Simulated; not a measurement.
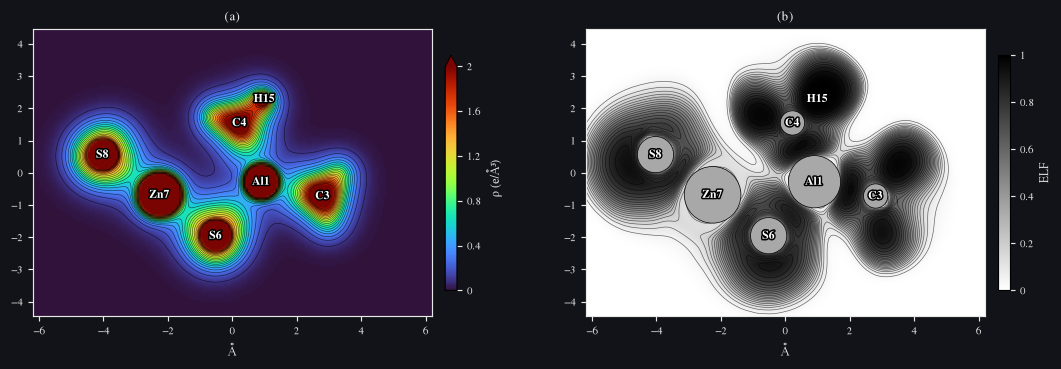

Figure. C$_{2}$H$_{7}$AlS$_{2}$Zn···CH$_{4}$. (a) electron density; (b) ELF on the plane of atoms Al1, S6 and Zn7. Grey discs cover the atomic cores in the ELF map.

The product side of a reaction path; geometry: PBE0-D4/def2-TZVP.

Theory: RKS PBE0-D4/def2-TZVPP.

Input

```
crystal:
  periodic: [false, false, false]
  atoms:
    - {symbol: Al, position_ang: [-0.529091, 0.715428, -0.375449]}
    - {symbol: C, position_ang: [0.726464, -2.059717, -1.116295]}
    - {symbol: C, position_ang: [-1.872000, 0.342229, -1.734890]}
    - {symbol: C, position_ang: [-0.733096, 0.214750, 1.509348]}
    - {symbol: H, position_ang: [1.205957, -1.116786, -1.391258]}
    - {symbol: S, position_ang: [1.159396, 1.994278, -0.956542]}
    - {symbol: Zn, position_ang: [2.091622, 1.918106, 0.981841]}
    - {symbol: S, position_ang: [3.089727, 1.809314, 2.902322]}
    - {symbol: H, position_ang: [1.505281, -2.803829, -0.951574]}
    - {symbol: H, position_ang: [0.151451, -1.956490, -0.193339]}
    - {symbol: H, position_ang: [0.068220, -2.381738, -1.921488]}
    - {symbol: H, position_ang: [-1.436525, 0.304653, -2.736429]}
    - {symbol: H, position_ang: [-2.630817, 1.132400, -1.744064]}
    - {symbol: H, position_ang: [-2.391955, -0.601658, -1.549199]}
    - {symbol: H, position_ang: [-1.467541, -0.587464, 1.630687]}
    - {symbol: H, position_ang: [-1.098612, 1.068669, 2.091737]}
    - {symbol: H, position_ang: [0.195311, -0.119111, 1.984531]}
    - {symbol: H, position_ang: [1.966206, 2.126964, 3.569859]}
basis:
  gaussian: {orbitals: def2-TZVPP}
hamiltonian: {xc: pbe0, dispersion: d4}
output: {orbitals: {seedname: orbitals}}
```

Run with:

```sh
dft run in.yaml --threads 4 --pin off --events-out ev --progress --plain --max-ram 63488MiB --backend cuda --devices 0, --max-vram 37GiB
```

**Interpret the plot.**

The section cuts through Al, C, S, Zn and H sites.
C–Al (1.95 Å): ρ at the midpoint is about 0.73 e/Å³; the ELF peaks at about 0.95 between the atoms: a shared but strongly polarised pair.
Zn–S (2.15 Å): ρ at the midpoint is about 0.69 e/Å³; the ELF peaks at about 0.85 in the valence shell of S, 0.9 Å from its nucleus, and is about 0.55 at the midpoint.
Al–S (2.20 Å): the density is about 0.65 e/Å³ at the midpoint; the ELF peaks at about 0.90 in the valence shell of S, 1.0 Å from its nucleus, and is about 0.85 at the midpoint.
C–H (1.09 Å): ρ at the midpoint is about 1.9 e/Å³; the ELF climbs to about 1 towards the hydrogen, as it does in any bond to H; an ordinary covalent bond to hydrogen.
The ELF also peaks beside S6 and S8, away from the bonds: lone-pair regions.

The PBE0-D4/def2-TZVPP run behind this (18 atoms in its input) took 3.7 s of wall time on one NVIDIA H100 GPU, with 4 threads of AMD EPYC 7R13. The host and GPU were shared with other jobs. The program was a development build.
